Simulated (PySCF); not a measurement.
C4H11N2P: spin–spin coupling calculation

System: C4H11N2P.
Method: PBE0/6-31G* indirect spin-spin coupling, non-relativistic, gas phase (PySCF 2.14.0).

The geometry comes from this level: GFN2-xTB. It belongs to a series of runs on one base structure; here: PBE0/6-31G*; damp 0.3. Figures and captions count atoms from 1; the log counts them from 0 in places.

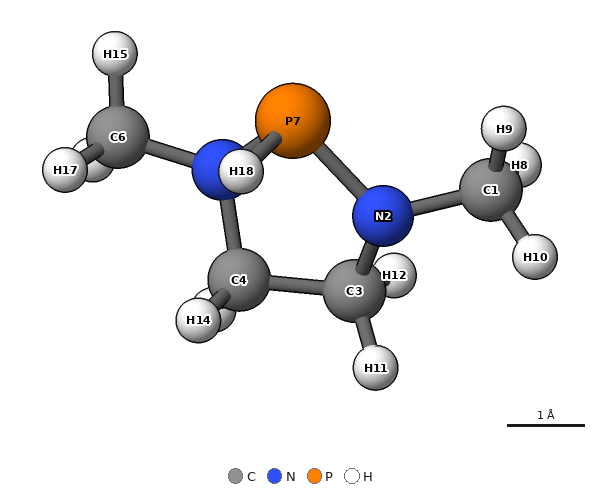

*The structure as given in the input (ball-and-stick view, seen at a tilt; atoms are numbered from 1 in the order of the input).*

Bond lengths as drawn: C–C 1.52 Å, C–H 1.09 to 1.10 Å, C–N 1.44 to 1.46 Å, H–P 1.45 Å and N–P 1.71 to 1.72 Å.

**The input**
```
{"job": {"kind": "j", "xc": "PBE0", "basis": "6-31G*", "scf": {"damp": 0.3}}, "charge": 0, "multiplicity": 1}
C     -2.525479     0.227489     0.427645
N     -1.306566     0.183651    -0.354233
C     -0.684256    -1.132382    -0.416216
C      0.761899    -0.887190    -0.821530
N      1.135765     0.301351    -0.074221
C      2.502395     0.739495    -0.241223
P     -0.143191     1.438122    -0.188852
H     -2.399386    -0.172276     1.441218
H     -2.865661     1.259208     0.495270
H     -3.293846    -0.361464    -0.079803
H     -1.213103    -1.756165    -1.143662
H     -0.723013    -1.629841     0.563075
H      1.411827    -1.720941    -0.544113
H      0.832293    -0.731386    -1.909791
H      2.656253     1.641036     0.349544
H      3.174407    -0.041256     0.121395
H      2.755063     0.958053    -1.287506
H     -0.084160     1.690812    -1.613414
```

The first line tells a small driver script what to run in PySCF; the rest is the geometry in Å.

Run as:
```bash
OMP_NUM_THREADS=1 python <driver script> task.json out
```

**Log**
```
damping 0.30 in the first 6 cycles
final grid: 137840 points
cycle   1  E = -609.3750726611  dE =  8.996e-01  |g| = 3.534e-01  |ddm| = 3.922e+00
cycle   2  E = -609.3968425281  dE = -2.177e-02  |g| = 2.223e-01  |ddm| = 6.563e-01
cycle   3  E = -609.4025464458  dE = -5.704e-03  |g| = 1.669e-01  |ddm| = 4.077e-01
cycle   4  E = -609.4051779577  dE = -2.632e-03  |g| = 1.291e-01  |ddm| = 3.073e-01
cycle   5  E = -609.4066620182  dE = -1.484e-03  |g| = 1.018e-01  |ddm| = 2.336e-01
cycle   6  E = -609.4034143507  dE =  3.248e-03  |g| = 1.579e-01  |ddm| = 2.598e-01
cycle   7  E = -609.3958033905  dE =  7.611e-03  |g| = 2.450e-01  |ddm| = 3.947e-01
cycle   8  E = -609.4089513731  dE = -1.315e-02  |g| = 3.040e-03  |ddm| = 2.339e-01
cycle   9  E = -609.4089531849  dE = -1.812e-06  |g| = 1.566e-03  |ddm| = 4.487e-03
cycle  10  E = -609.4089536960  dE = -5.111e-07  |g| = 4.613e-04  |ddm| = 1.699e-03
cycle  11  E = -609.4089537461  dE = -5.009e-08  |g| = 2.916e-05  |ddm| = 4.693e-04
cycle  12  E = -609.4089537464  dE = -2.453e-10  |g| = 7.433e-06  |ddm| = 5.667e-05
converged SCF energy = -609.4089537464

Indirect spin-spin couplings (Hz)
  i      j    bonds     total        FC       PSO       DSO        SD
  0 C    1 N    1    -12.598   -12.036     0.017    -0.114    -0.465
  0 C    2 C    2      0.216     0.395    -0.188     0.009         -
  0 C    3 C    3      2.680     2.708     0.047    -0.075         -
  0 C    4 N    3     -0.359    -0.379    -0.008     0.024     0.004
  0 C    5 C    4     -0.239    -0.207     0.045    -0.077         -
  0 C    6 P    2     29.446    30.097    -0.738    -0.023     0.110
  0 C    7 H    1    141.652   140.319     0.484     0.849         -
  0 C    8 H    1    144.661   143.308     0.515     0.839         -
  0 C    9 H    1    147.839   146.513     0.510     0.816         -
  0 C   10 H    3     -0.270    -0.235     0.051    -0.086         -
  0 C   11 H    3      4.915     4.834    -0.060     0.141         -
  0 C   13 H    4     -0.338    -0.234     0.222    -0.327         -
  0 C   15 H    5      0.256     0.360     0.152    -0.256         -
  0 C   17 H    3      4.328     4.520     0.124    -0.315         -
  1 N    2 C    1    -10.613   -10.292     0.250    -0.133    -0.438
  1 N    3 C    2     -0.470    -0.538     0.078    -0.032     0.022
  1 N    4 N    2      0.675     0.707    -0.032     0.012    -0.013
  1 N    5 C    3     -0.525    -0.570     0.015     0.034    -0.004
  1 N    6 P    1     17.561    16.462     3.732    -0.130    -2.503
  1 N    7 H    2      0.300     0.422    -0.145     0.013     0.011
  1 N    8 H    2      0.014     0.173    -0.141    -0.024     0.007
  1 N    9 H    2     -1.644    -1.504    -0.141    -0.017     0.019
  1 N   10 H    2     -3.619    -3.479    -0.112    -0.037     0.010
  1 N   11 H    2      0.459     0.578    -0.111    -0.025     0.017
  1 N   12 H    3     -5.399    -5.440    -0.108     0.149     0.001
  1 N   13 H    3     -0.465    -0.403    -0.043    -0.034     0.016
  1 N   17 H    2     -5.704    -5.653     0.025    -0.088     0.013
  2 C    3 C    1     50.478    50.685    -0.486     0.279         -
  2 C    4 N    2     -3.068    -3.169     0.116    -0.036     0.022
  2 C    5 C    3      4.659     4.690     0.045    -0.076         -
  2 C    6 P    2     -5.184    -3.496    -1.345    -0.009    -0.334
  2 C    7 H    3      2.803     2.765    -0.062     0.100         -
  2 C    8 H    3      8.639     8.831     0.269    -0.461         -
  2 C    9 H    3      0.413     0.406    -0.046     0.052         -
  2 C   10 H    1    153.002   151.664     0.234     1.104         -
  2 C   11 H    1    152.422   151.072     0.188     1.161         -
  2 C   12 H    2     -1.278    -1.284     0.022    -0.016         -
  2 C   13 H    2     -2.606    -2.563    -0.076     0.033         -
  2 C   14 H    4      0.245     0.374     0.211    -0.339         -
  2 C   15 H    4     -0.244    -0.184     0.148    -0.207         -
  2 C   16 H    4     -0.431    -0.354     0.180    -0.257         -
  2 C   17 H    3     -0.615    -0.548     0.053    -0.120         -
  3 C    4 N    1     -8.489    -8.340     0.398    -0.134    -0.413
  3 C    5 C    2      0.247     0.426    -0.183     0.004         -
  3 C    6 P    2     -9.265    -6.829    -1.976     0.012    -0.472
  3 C    8 H    4      0.869     1.011     0.215    -0.357         -
  3 C    9 H    4     -0.320    -0.243     0.182    -0.259         -
  3 C   10 H    2     -0.566    -0.572     0.019    -0.014         -
  3 C   11 H    2     -3.736    -3.710    -0.059     0.033         -
  3 C   12 H    1    151.937   150.573     0.242     1.121         -
  3 C   13 H    1    150.770   149.382     0.210     1.178         -
  3 C   14 H    3      9.088     9.290     0.263    -0.465         -
  3 C   15 H    3      0.786     0.779    -0.060     0.067         -
  3 C   16 H    3      2.358     2.342    -0.051     0.068         -
  3 C   17 H    3      2.584     2.559    -0.118     0.143         -
  4 N    5 C    1    -11.739   -11.300     0.124    -0.114    -0.449
  4 N    6 P    1     34.639    31.688     4.982    -0.130    -1.901
  4 N    9 H    4     -0.925    -0.968    -0.092     0.130     0.006
  4 N   10 H    3     -3.926    -3.969    -0.103     0.149    -0.004
  4 N   11 H    3     -0.077    -0.073     0.035    -0.052     0.012
  4 N   12 H    2     -1.214    -1.088    -0.089    -0.034    -0.003
  4 N   13 H    2      0.344     0.442    -0.088    -0.019     0.009
  4 N   14 H    2     -0.372    -0.226    -0.119    -0.027     0.000
  4 N   15 H    2     -1.540    -1.416    -0.108    -0.017     0.001
  4 N   16 H    2      0.441     0.554    -0.149     0.011     0.026
  4 N   17 H    2     -3.265    -3.225    -0.044    -0.019     0.023
  5 C    6 P    2     10.120    10.722    -0.591    -0.026     0.015
  5 C    9 H    5      0.680     0.802     0.177    -0.299         -
  5 C   11 H    4     -0.423    -0.339     0.173    -0.257         -
  5 C   12 H    3      1.392     1.381    -0.018     0.029         -
  5 C   13 H    3      0.946     0.926     0.020     0.000         -
  5 C   14 H    1    144.456   143.067     0.554     0.835         -
  5 C   15 H    1    148.340   147.007     0.512     0.821         -
  5 C   16 H    1    142.649   141.253     0.550     0.846         -
  5 C   17 H    3     -0.411    -0.419     0.015    -0.007         -
  6 P    7 H    3     -1.442    -0.848    -0.446    -0.183     0.035
  6 P    8 H    3      9.062     9.244    -0.339     0.216    -0.059
  6 P    9 H    3     25.548    25.870     0.037    -0.616     0.258
  6 P   10 H    3      2.818     3.778    -0.282    -0.654    -0.025
  6 P   11 H    3     -0.763    -0.158    -0.169    -0.365    -0.072
  6 P   12 H    3      6.866     7.781    -0.211    -0.747     0.043
  6 P   13 H    3      1.976     3.741    -1.036    -0.080    -0.650
  6 P   14 H    3      2.601     2.763    -0.364     0.160     0.041
  6 P   15 H    3     29.073    29.460    -0.069    -0.646     0.328
  6 P   16 H    3      4.065     4.298    -0.146    -0.122     0.035
  6 P   17 H    1    149.927   151.960    -2.076     0.984    -0.941
  7 H    8 H    2    -14.939   -13.976     1.230    -2.194         -
  7 H    9 H    2    -12.433   -11.469     1.223    -2.188         -
  7 H   10 H    4      0.560     0.929     0.469    -0.838         -
  7 H   11 H    4      1.175     0.471    -1.247     1.951         -
  7 H   12 H    5     -0.428    -0.147     0.461    -0.742         -
  7 H   13 H    5     -0.427     0.086     0.852    -1.365         -
  7 H   14 H    6     -0.301     0.005     0.267    -0.573         -
  7 H   15 H    6     -0.300    -0.036     0.347    -0.610         -
  7 H   16 H    6     -0.430     0.026     0.562    -1.018         -
  7 H   17 H    4     -0.420     0.605     0.824    -1.849         -
  8 H    9 H    2    -17.112   -16.082     1.248    -2.277         -
  8 H   10 H    4     -0.985    -0.342     0.989    -1.632         -
  8 H   11 H    4     -0.862    -0.241     0.905    -1.526         -
  8 H   12 H    5     -0.326     0.263     0.889    -1.478         -
  8 H   13 H    5     -0.561    -0.042     0.725    -1.244         -
  8 H   14 H    6     -0.418    -0.008     0.270    -0.681         -
  8 H   15 H    6     -0.477    -0.011     0.555    -1.021         -
  8 H   16 H    6     -0.495    -0.007     0.457    -0.945         -
  8 H   17 H    4      0.217     0.693     0.056    -0.531         -
  9 H   10 H    4      0.245    -0.046    -0.660     0.950         -
  9 H   11 H    4      0.629     0.753    -0.007    -0.117         -
  9 H   12 H    5     -0.450    -0.050     0.706    -1.107         -
  9 H   13 H    5     -0.313    -0.013     0.519    -0.820         -
  9 H   14 H    6     -0.464     0.018     0.583    -1.065         -
  9 H   15 H    6     -0.225     0.172     0.592    -0.988         -
  9 H   16 H    6     -0.475    -0.056     0.554    -0.973         -
  9 H   17 H    4     -1.130    -0.656     0.526    -1.000         -
 10 H   11 H    2    -10.250    -9.565     1.001    -1.685         -
 10 H   12 H    3     -0.064     0.356     0.411    -0.831         -
 10 H   13 H    3      5.207     5.129    -0.377     0.455         -
 10 H   16 H    5     -0.426    -0.064     0.599    -0.961         -
 10 H   17 H    4      0.787     1.031     0.318    -0.562         -
 11 H   12 H    3      5.154     5.092    -0.400     0.461         -
 11 H   13 H    3      9.315    10.268     1.429    -2.381         -
 11 H   14 H    5     -0.490    -0.079     0.597    -1.008         -
 11 H   16 H    5     -0.418     0.075     0.811    -1.304         -
 12 H   13 H    2    -12.030   -11.363     0.995    -1.662         -
 12 H   14 H    4     -0.686    -0.053     0.949    -1.582         -
 12 H   15 H    4      0.446    -0.051    -0.977     1.474         -
 12 H   16 H    4      0.347     0.578     0.189    -0.420         -
 12 H   17 H    4     -1.194    -0.548     0.865    -1.511         -
 13 H   14 H    4     -1.247    -0.608     0.946    -1.585         -
 13 H   15 H    4      0.534     0.828     0.326    -0.620         -
 13 H   16 H    4      1.111     0.645    -0.869     1.335         -
 13 H   17 H    4      2.029     1.180    -1.020     1.869         -
 14 H   15 H    2    -17.156   -16.109     1.263    -2.310         -
 14 H   16 H    2    -14.743   -13.802     1.244    -2.184         -
 15 H   16 H    2    -12.939   -11.969     1.236    -2.205         -
 15 H   17 H    4     -1.242    -0.602     0.792    -1.433         -
 16 H   17 H    4      1.913     1.409    -0.602     1.106         -
```

**Summary**

- outcome: converged
- total energy: −609.408954 hartree
- HOMO: −5.63 eV
- LUMO: 0.66 eV
- dipole moment: 1.37 D
- hardware: 1 CPU thread, shared host
- wall time: 32 s
- peak memory: 0.75 GiB

**Remarks**

Settings chosen away from the usual ones: PBE0/6-31G*; damp 0.3.

Hardware: one thread of Arm Neoverse V2. The machine was shared with other jobs.
